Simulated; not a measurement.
**GaH$_{5}$O: geometry relaxation**

GaH$_{5}$O, computed with RKS r2SCAN-D4/def2-SVP.

The input holds or restrains some coordinates. It belongs to a series of runs on one base structure; here: pulled along the bonds that form and break, towards end A. Figures and captions count atoms from 1; the log counts them from 0 in places.

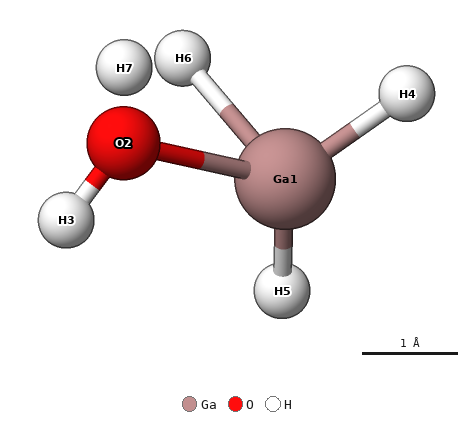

**Figure 1.** The input geometry (ball-and-stick view, seen at a tilt; atoms are numbered from 1 in the order of the input). Sticks mark near contacts. Bond lengths as drawn: Ga–H 1.57 to 1.87 Å, Ga–O 2.14 Å and H–O 1.01 Å.

Key numbers

| quantity | value |
| --- | --- |
| outcome | converged under the restraints of the input |
| total energy | −54496.2711 eV |
| mean-field energy | −54496.2510 eV |
| largest force (length of the vector) at the end, held atoms and coordinates included | 1.815 eV/Å |
| hardware | 1 thread of Arm Neoverse V1, 24 GiB of memory available, shared host |
| wall time | 30 s |
| peak memory | 0.12 GiB |

Input
```yaml
crystal:
  periodic: [false, false, false]
  atoms:
    - { symbol: Ga, position_ang: [0.0, 0.0, 0.0] }
    - { symbol: O, position_ang: [0.0, 0.0, 2.14] }
    - { symbol: H, position_ang: [-0.9095, -0.2814, 2.4771] }
    - { symbol: H, position_ang: [1.3596, 0.0, -0.785] }
    - { symbol: H, position_ang: [-1.3596, 0.0, -0.785] }
    - { symbol: H, position_ang: [0.0838, 1.7726, 0.5897] }
    - { symbol: H, position_ang: [0.0648, 1.3714, 1.5381] }
basis:
  gaussian: { orbitals: def2-SVP }
hamiltonian:
  xc: r2scan
  dispersion: d4
relax:
  f_tol: 0.15
  max_steps: 25
  restrain:
    - { distance: [0, 5], at: 2.77, k: 30.0 }
    - { distance: [6, 1], at: 2.21, k: 30.0 }
    - { distance: [0, 1], at: 1.79, k: 30.0 }
    - { distance: [6, 5], at: 0.66, k: 30.0 }
```

Run as:
```bash
dft run input.yaml --threads 1 --pin off --max-ram 2048MiB --backend cpu --events-out ev --progress --plain --runs-dir out
```

Log
```
The last accepted step is kept in [file] (removed where the run ends without a failure and the disk answers)
Engine: dft, aarch64-unknown-linux-gnu
Functional definition: r2SCAN
  parameter k0 = 0.174
  parameter k1 = 0.065
  parameter a1 = 4.9479
  exchange = r2scan_x(k0 = k0, k1 = k1, a1 = a1)
  correlation = r2scan_c
788 factors; their error is unknown
mean field evaluation 1: about -54489.5368 eV, gradient 5.6e1 eV
mean field evaluation 2: about -54419.5344 eV, gradient 1.6e2 eV
mean field evaluation 4: about -54494.6741 eV, gradient 1.4e1 eV
mean field evaluation 8: about -54494.9972 eV, gradient 2.0e-1 eV
mean field evaluation 16: about -54494.9675 eV, gradient 2.3e-5 eV
mean field -54494.96750301 eV, -2002.6531177201 hartree, gradient 2.3e-5 eV, S^2 0.000000; 0 other end points of the search recorded, 0 dependent functions left out
the calculation of the forces begins
reference -54494.96751388 eV, -2002.6531181196 hartree; 22, 22 occupied and 49, 49 virtual orbitals, 788 factors
relax step   1: F+E_penalty+E_count = -54494.98978244 eV  Δ(F+E_penalty+E_count) = +0.000e0 eV  max|allowed force component| = 1.621e0 eV/Å  E_restraint = 23.62178253 eV  max|allowed force component, restraints' pulls added| = 2.445e1 eV/Å  Δτ_max = 0.0000 Å  (26 SCF iters, accepted)
  distance Ga 0 - H 5 = 1.8700 Å
  distance H 6 - O 1 = 1.4991 Å
  distance Ga 0 - O 1 = 2.1400 Å
  distance H 6 - H 5 = 1.0299 Å
these checks for a lower state are left out or cut short: starts, cluster_reference, orbital_swaps, neighbouring_geometries, increment
788 factors; their error is unknown
mean field -54495.37359470 eV, -2002.6680413145 hartree, gradient 1.3e-5 eV, S^2 0.000000; 0 other end points of the search recorded, 0 dependent functions left out
the calculation of the forces begins
reference -54495.37360565 eV, -2002.6680417168 hartree; 22, 22 occupied and 49, 49 virtual orbitals, 788 factors
relax step   2: F+E_penalty+E_count = -54495.39404691 eV  Δ(F+E_penalty+E_count) = -4.043e-1 eV  max|allowed force component| = 1.862e0 eV/Å  E_restraint = 9.69036622 eV  max|allowed force component, restraints' pulls added| = 1.601e1 eV/Å  Δτ_max = 0.1949 Å  (32 SCF iters, accepted)
  distance Ga 0 - H 5 = 2.1938 Å
  distance H 6 - O 1 = 1.7503 Å
  distance Ga 0 - O 1 = 2.0565 Å
  distance H 6 - H 5 = 0.8380 Å
these checks for a lower state are left out or cut short: starts, cluster_reference, orbital_swaps, neighbouring_geometries, increment
788 factors; their error is unknown
mean field evaluation 32: about -54495.6563 eV, gradient 1.4e-5 eV
mean field -54495.65632993 eV, -2002.6784316423 hartree, gradient 1.4e-5 eV, S^2 0.000000; 0 other end points of the search recorded, 0 dependent functions left out
the calculation of the forces begins
reference -54495.65634084 eV, -2002.6784320431 hartree; 22, 22 occupied and 49, 49 virtual orbitals, 788 factors
relax step   3: F+E_penalty+E_count = -54495.67632446 eV  Δ(F+E_penalty+E_count) = -2.823e-1 eV  max|allowed force component| = 1.988e0 eV/Å  E_restraint = 1.75669546 eV  max|allowed force component, restraints' pulls added| = 8.762e0 eV/Å  Δτ_max = 0.1946 Å  (32 SCF iters, accepted)
  distance Ga 0 - H 5 = 2.4959 Å
  distance H 6 - O 1 = 2.0589 Å
  distance Ga 0 - O 1 = 1.9199 Å
  distance H 6 - H 5 = 0.7077 Å
these checks for a lower state are left out or cut short: starts, cluster_reference, orbital_swaps, neighbouring_geometries, increment
788 factors; their error is unknown
mean field -54496.01539121 eV, -2002.6916269009 hartree, gradient 2.1e-5 eV, S^2 0.000000; 0 other end points of the search recorded, 0 dependent functions left out
the calculation of the forces begins
reference -54496.01540227 eV, -2002.6916273075 hartree; 22, 22 occupied and 49, 49 virtual orbitals, 788 factors
relax step   4: F+E_penalty+E_count = -54496.03561182 eV  Δ(F+E_penalty+E_count) = -3.593e-1 eV  max|allowed force component| = 1.728e0 eV/Å  E_restraint = 0.07401604 eV  max|allowed force component, restraints' pulls added| = 2.207e0 eV/Å  Δτ_max = 0.1944 Å  (27 SCF iters, accepted)
  distance Ga 0 - H 5 = 2.7203 Å
  distance H 6 - O 1 = 2.2229 Å
  distance Ga 0 - O 1 = 1.8011 Å
  distance H 6 - H 5 = 0.7067 Å
these checks for a lower state are left out or cut short: starts, cluster_reference, orbital_swaps, neighbouring_geometries, increment
788 factors; their error is unknown
mean field -54496.23344393 eV, -2002.6996401908 hartree, gradient 1.6e-5 eV, S^2 0.000000; 0 other end points of the search recorded, 0 dependent functions left out
the calculation of the forces begins
reference -54496.23345510 eV, -2002.6996406013 hartree; 22, 22 occupied and 49, 49 virtual orbitals, 788 factors
relax step   5: F+E_penalty+E_count = -54496.25349839 eV  Δ(F+E_penalty+E_count) = -2.179e-1 eV  max|allowed force component| = 1.037e0 eV/Å  E_restraint = 0.10261203 eV  max|allowed force component, restraints' pulls added| = 1.278e0 eV/Å  Δτ_max = 0.1997 Å  (27 SCF iters, accepted)
  distance Ga 0 - H 5 = 2.7420 Å
  distance H 6 - O 1 = 2.2321 Å
  distance Ga 0 - O 1 = 1.7964 Å
  distance H 6 - H 5 = 0.7343 Å
these checks for a lower state are left out or cut short: starts, cluster_reference, orbital_swaps, neighbouring_geometries, increment
788 factors; their error is unknown
mean field -54496.25454159 eV, -2002.7004155153 hartree, gradient 9.7e-6 eV, S^2 0.000000; 0 other end points of the search recorded, 0 dependent functions left out
the calculation of the forces begins
reference -54496.25455269 eV, -2002.7004159233 hartree; 22, 22 occupied and 49, 49 virtual orbitals, 788 factors
relax step   6: F+E_penalty+E_count = -54496.27465495 eV  Δ(F+E_penalty+E_count) = -2.116e-2 eV  max|allowed force component| = 6.268e-1 eV/Å  E_restraint = 0.22886502 eV  max|allowed force component, restraints' pulls added| = 3.378e0 eV/Å  Δτ_max = 0.1952 Å  (27 SCF iters, rejected (line search))
  distance Ga 0 - H 5 = 2.7752 Å
  distance H 6 - O 1 = 2.2237 Å
  distance Ga 0 - O 1 = 1.7997 Å
  distance H 6 - H 5 = 0.7823 Å
these checks for a lower state are left out or cut short: starts, cluster_reference, orbital_swaps, neighbouring_geometries, increment
788 factors; their error is unknown
mean field -54496.25113988 eV, -2002.7002905050 hartree, gradient 4.3e-6 eV, S^2 0.000000; 0 other end points of the search recorded, 0 dependent functions left out
the calculation of the forces begins
reference -54496.25115104 eV, -2002.7002909150 hartree; 22, 22 occupied and 49, 49 virtual orbitals, 788 factors
relax step   7: F+E_penalty+E_count = -54496.27117664 eV  Δ(F+E_penalty+E_count) = -1.768e-2 eV  max|allowed force component| = 1.324e0 eV/Å  E_restraint = 0.06742832 eV  max|allowed force component, restraints' pulls added| = 4.270e-1 eV/Å  Δτ_max = 0.0974 Å  (26 SCF iters, accepted)
  distance Ga 0 - H 5 = 2.7606 Å
  distance H 6 - O 1 = 2.2242 Å
  distance Ga 0 - O 1 = 1.7927 Å
  distance H 6 - H 5 = 0.7248 Å
these checks for a lower state are left out or cut short: starts, cluster_reference, orbital_swaps, neighbouring_geometries, increment
788 factors; their error is unknown
mean field evaluation 64: about -54496.2419 eV, gradient 7.2e-2 eV
mean field -54496.24195676 eV, -2002.6999530316 hartree, gradient 1.1e-5 eV, S^2 0.000000; 0 other end points of the search recorded, 0 dependent functions left out
the calculation of the forces begins
reference -54496.24196790 eV, -2002.6999534407 hartree; 22, 22 occupied and 49, 49 virtual orbitals, 788 factors
relax step   8: F+E_penalty+E_count = -54496.26201268 eV  Δ(F+E_penalty+E_count) = +9.164e-3 eV  max|allowed force component| = 1.461e0 eV/Å  E_restraint = 0.05571776 eV  max|allowed force component, restraints' pulls added| = 3.202e-1 eV/Å  Δτ_max = 0.0787 Å  (27 SCF iters, accepted)
  distance Ga 0 - H 5 = 2.7691 Å
  distance H 6 - O 1 = 2.2194 Å
  distance Ga 0 - O 1 = 1.7914 Å
  distance H 6 - H 5 = 0.7202 Å
these checks for a lower state are left out or cut short: starts, cluster_reference, orbital_swaps, neighbouring_geometries, increment
788 factors; their error is unknown
mean field -54496.25103528 eV, -2002.7002866608 hartree, gradient 2.5e-5 eV, S^2 0.000000; 0 other end points of the search recorded, 0 dependent functions left out
the calculation of the forces begins
reference -54496.25104642 eV, -2002.7002870703 hartree; 22, 22 occupied and 49, 49 virtual orbitals, 788 factors
relax step   9: F+E_penalty+E_count = -54496.27107465 eV  Δ(F+E_penalty+E_count) = -9.062e-3 eV  max|allowed force component| = 1.461e0 eV/Å  E_restraint = 0.05547577 eV  max|allowed force component, restraints' pulls added| = 1.430e-2 eV/Å  Δτ_max = 0.0451 Å  (27 SCF iters, accepted)
```

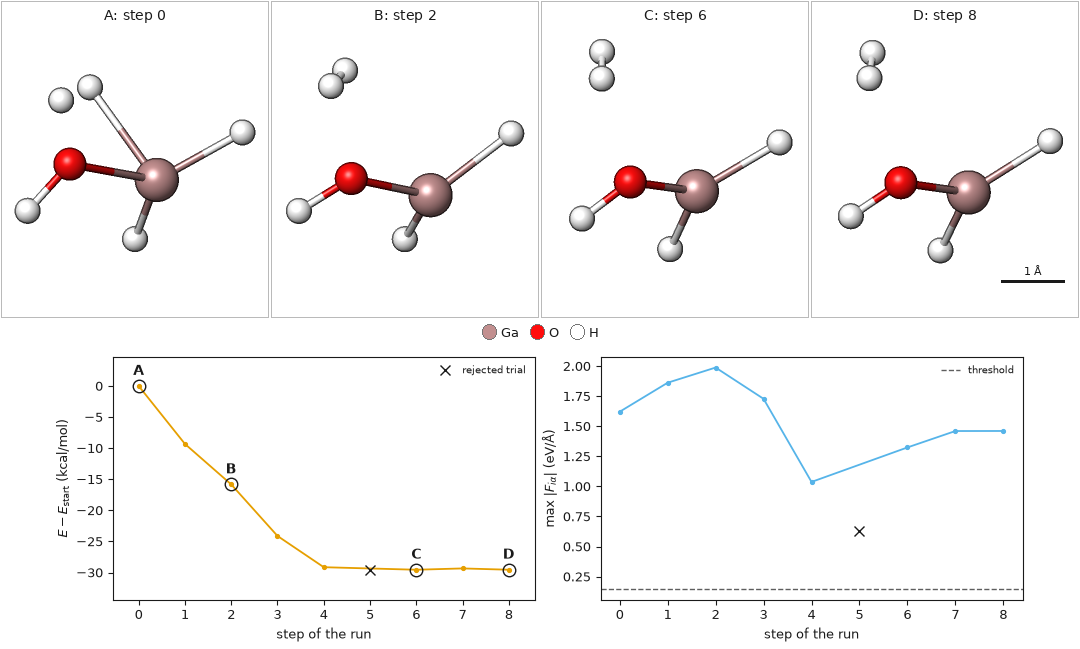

**Figure 2.** Frames of the restrained relaxation (ball-and-stick view, seen at a tilt) above the curves, on which the letters mark them (the first geometry is step 0 here and step 1 in the log).

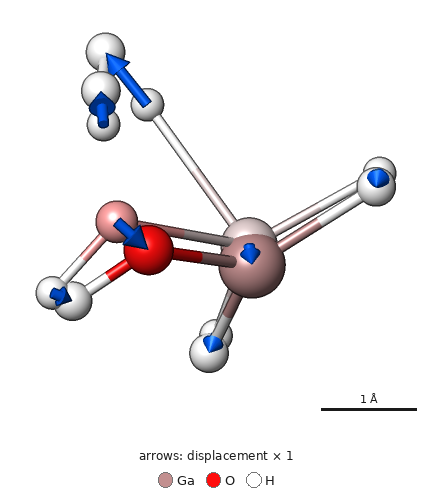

**Figure 3.** Start (faint) and end (solid) with the displacements as blue arrows, at true length (ball-and-stick view, seen at a tilt). The two geometries are laid on each other by the best rigid fit. Over 8 geometry steps the energy falls by 29.5 kcal/mol. Largest force component: 1.6 eV/Å at the start, 1.5 eV/Å at the end. The line search rejected the trial step at point 5 (counted from 0) and went back. The largest move after the best rigid fit is that of H6, 0.71 Å. By element the largest moves are H 0.71 Å, O 0.45 Å, Ga 0.24 Å. Among the contacts that change: Ga1–H6 1.870 → 2.771 Å, Ga1–O2 2.140 → 1.792 Å, H6–H7 1.030 → 0.720 Å, O2–H3 1.010 → 0.966 Å. New bonds form: H6–H7 (1.03 → 0.72 Å). Among the angles that change: H4–Ga1–H5 120.0° → 129.0°, O2–Ga1–H4 120.0° → 113.1°, Ga1–O2–H3 109.5° → 114.6°. (Atoms are counted from 1 in the order of the input.)

```
  distance Ga 0 - H 5 = 2.7705 Å
  distance H 6 - O 1 = 2.2192 Å
  distance Ga 0 - O 1 = 1.7924 Å
  distance H 6 - H 5 = 0.7201 Å
788 factors; their error is unknown
mean field -54496.25103528 eV, -2002.7002866608 hartree, gradient 2.5e-5 eV, S^2 0.000000; 1 other end points of the search recorded, 0 dependent functions left out
the calculation of the forces begins
reference -54496.25104642 eV, -2002.7002870703 hartree; 22, 22 occupied and 49, 49 virtual orbitals, 788 factors
Total energy: -54496.27108579 eV, -2002.7010235037 hartree
Atom 0 at    -0.048256    -0.229920     0.053990 Å, force    -0.007409    -0.003057    -0.066648 eV/Å
Atom 1 at    -0.000320    -0.333716     1.842750 Å, force    -0.012217    -0.272792     0.133938 eV/Å
Atom 2 at    -0.867119    -0.389329     2.265341 Å, force     0.007940     0.001752    -0.009051 eV/Å
Atom 3 at     1.361500    -0.212351    -0.591694 Å, force     0.011713    -0.005007     0.003070 eV/Å
Atom 4 at    -1.446509    -0.196814    -0.637725 Å, force    -0.014297    -0.002792    -0.005728 eV/Å
Atom 5 at     0.128091     2.400609     0.905549 Å, force     0.038696     1.460952    -1.076249 eV/Å
Atom 6 at     0.111714     1.824121     1.336689 Å, force    -0.024426    -1.179056     1.020667 eV/Å
Dipole moment:    -0.284478     0.015252    -0.080236 e Å
```

Trajectory as extended XYZ (Å, eV, eV/Å), 9 frames, from step=1 to step=9
```
7
Properties=species:S:1:pos:R:3:forces:R:3 step=1 energy=-54494.98978
Ga    0.0000    0.0000    0.0000    0.0995   1.1402   1.2706
O     0.0000    0.0000    2.1400   -1.3299  -0.3679  -1.2853
H    -0.9095   -0.2814    2.4771    1.5405   0.6100  -0.5934
H     1.3596    0.0000   -0.7850    0.0286  -0.4203   0.4425
H    -1.3596    0.0000   -0.7850   -0.0805  -0.2968   0.4293
H     0.0838    1.7726    0.5897    0.0499  -0.0908   1.3573
H     0.0648    1.3714    1.5381   -0.3081  -0.5744  -1.6210
7
Properties=species:S:1:pos:R:3:forces:R:3 step=2 energy=-54495.39405
Ga   -0.0061   -0.1573    0.0347   -0.0139   1.0454   1.8622
O    -0.0064   -0.1168    2.0908   -0.8217  -0.8954  -1.7459
H    -0.9069   -0.2806    2.4755    0.9670   0.0748  -0.6327
H     1.3572   -0.0068   -0.7779   -0.2139  -0.3913   0.6098
H    -1.3593   -0.0053   -0.7788    0.0617  -0.3227   0.4272
H     0.0918    1.9292    0.7055    0.0286  -0.0442   0.7755
H     0.0686    1.5002    1.4251   -0.0077   0.5333  -1.2960
7
Properties=species:S:1:pos:R:3:forces:R:3 step=3 energy=-54495.67632
Ga   -0.0175   -0.3184    0.0954   -0.0138   1.4244   0.9058
O    -0.0165   -0.2665    2.0146   -0.6018  -0.7297  -1.3433
H    -0.8990   -0.2887    2.4603    0.8232  -0.0907  -0.7600
H     1.3457   -0.0148   -0.7597   -0.5087  -0.6177   0.8555
H    -1.3537   -0.0122   -0.7679    0.2638  -0.5271   0.5794
H     0.0986    2.0807    0.7737    0.0738   1.6635  -1.9883
H     0.0815    1.6826    1.3586   -0.0365  -1.1227   1.7510
7
Properties=species:S:1:pos:R:3:forces:R:3 step=4 energy=-54496.03561
Ga   -0.0325   -0.3469    0.0879   -0.1686   0.8258   0.4924
O    -0.0145   -0.3681    1.8888   -0.6592  -0.3662   0.4180
H    -0.8675   -0.3021    2.3810    0.8270  -0.1775  -0.7449
H     1.2712   -0.0927   -0.6586    0.7181  -0.3459   0.0280
H    -1.3146   -0.0796   -0.7018   -0.7393  -0.2698  -0.1032
H     0.1071    2.2665    0.8302    0.0518   1.7283  -1.6913
H     0.0898    1.7854    1.3475   -0.0299  -1.3946   1.6009
7
Properties=species:S:1:pos:R:3:forces:R:3 step=5 energy=-54496.25350
Ga   -0.0602   -0.1649    0.0737    0.4925  -0.4590  -0.0893
O     0.0298   -0.3794    1.8550   -0.1630  -0.0725  -0.0080
H    -0.8492   -0.3551    2.2538   -0.0115  -0.0462   0.1531
H     1.3448   -0.2616   -0.5821    0.0228   0.1428  -0.0001
H    -1.4180   -0.1827   -0.6491   -0.3551   0.1571  -0.0528
H     0.1009    2.4300    0.9447    0.0005   1.0373  -0.6376
H     0.0911    1.7763    1.2789    0.0139  -0.7595   0.6347
7
Properties=species:S:1:pos:R:3:forces:R:3 step=6 energy=-54496.27466 accepted=F
Ga   -0.0446   -0.2853    0.0462   -0.0312   0.3431   0.0966
O     0.0137   -0.3182    1.8447   -0.3482  -0.4026   0.1131
H    -0.8625   -0.3746    2.2634    0.3072   0.0160  -0.1371
H     1.3536   -0.2297   -0.6165    0.0782  -0.1095   0.0071
H    -1.4325   -0.1652   -0.6614   -0.0260  -0.1280   0.0453
H     0.1055    2.3673    0.8480    0.0045  -0.2100   0.5018
H     0.1059    1.8683    1.4504    0.0155   0.4910  -0.6268
7
Properties=species:S:1:pos:R:3:forces:R:3 step=7 energy=-54496.27118
Ga   -0.0583   -0.1972    0.0675    0.1845  -0.1540  -0.0803
O     0.0058   -0.3311    1.8541   -0.2943  -0.3058   0.2256
H    -0.8628   -0.4499    2.2711    0.2301   0.0847  -0.0754
H     1.3567   -0.2337   -0.5686    0.0054   0.0670  -0.0158
H    -1.4400   -0.1716   -0.6381   -0.1355   0.0401  -0.0269
H     0.1227    2.4287    0.8998    0.0181   1.3241  -0.9037
H     0.1150    1.8174    1.2891   -0.0083  -1.0561   0.8765
7
Properties=species:S:1:pos:R:3:forces:R:3 step=8 energy=-54496.26201
Ga   -0.0197   -0.2344    0.0626   -0.2951   0.0213  -0.0747
O    -0.0228   -0.3362    1.8511    0.3023  -0.2553   0.1013
H    -0.8948   -0.3794    2.2572   -0.1385  -0.0155  -0.0027
H     1.3603   -0.1954   -0.6335    0.1000  -0.0245   0.0777
H    -1.4336   -0.2077   -0.6049    0.0153  -0.0084  -0.0506
H     0.1325    2.3981    0.9081    0.0466   1.4605  -1.0657
H     0.1171    1.8177    1.3342   -0.0306  -1.1780   1.0148
7
Properties=species:S:1:pos:R:3:forces:R:3 step=9 energy=-54496.27107
Ga   -0.0483   -0.2299    0.0540   -0.0074  -0.0031  -0.0666
O    -0.0003   -0.3337    1.8428   -0.0122  -0.2728   0.1339
H    -0.8671   -0.3893    2.2653    0.0079   0.0018  -0.0091
H     1.3615   -0.2124   -0.5917    0.0117  -0.0050   0.0031
H    -1.4465   -0.1968   -0.6377   -0.0143  -0.0028  -0.0057
H     0.1281    2.4006    0.9055    0.0387   1.4610  -1.0762
H     0.1117    1.8241    1.3367   -0.0244  -1.1791   1.0207
```
